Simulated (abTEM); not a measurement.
# MgSe along [100]: contrast against defocus

MgSe in the hexagonal space group P6₃mc; a = 4.248 Å and c = 6.881 Å. Simulated picture (abTEM, multislice) for a parallel beam of 200 keV electrons through 21 Å of crystal, with a spherical aberration of −8.0 µm and a 35 mrad aperture. Underfocus counts as positive. On the right, the intensity at the marked columns in five pictures at separate settings of the focus.

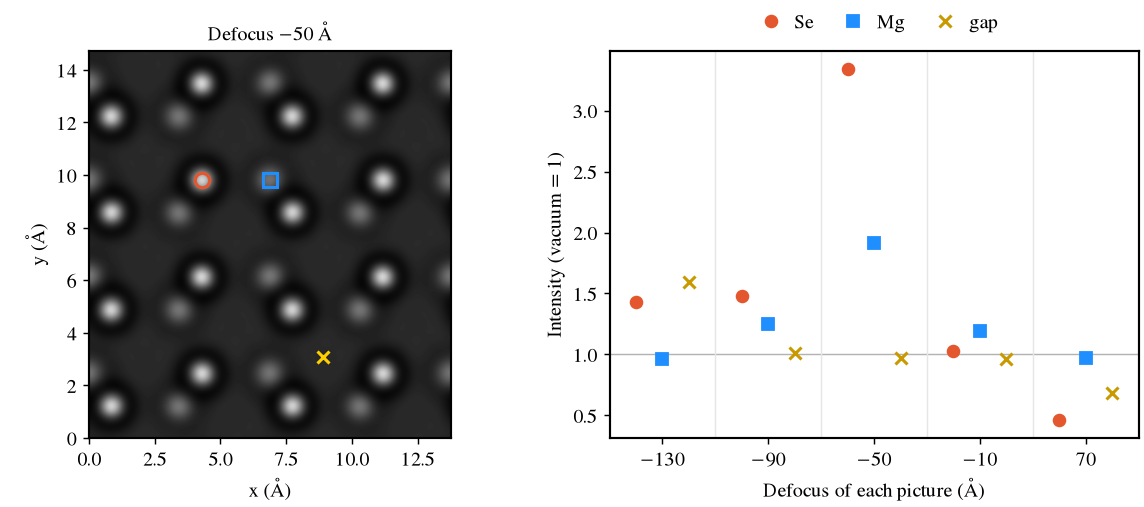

The Se column is dark at a defocus of 70 Å (0.46 of the vacuum level) and bright at −50 Å (3.34). So a spot's brightness alone doesn't tell whether an atom sits there. In the picture shown, the darkest of these places is the gap between the columns (0.97) and the brightest the Se column (3.34). This is not the usual form of MgSe, which has the space group Fm3̄m.

Cost of the run (abTEM, HRTEM image, MgSe): 8.7 s of wall time on 1 thread of Arm Neoverse N1, shared host.
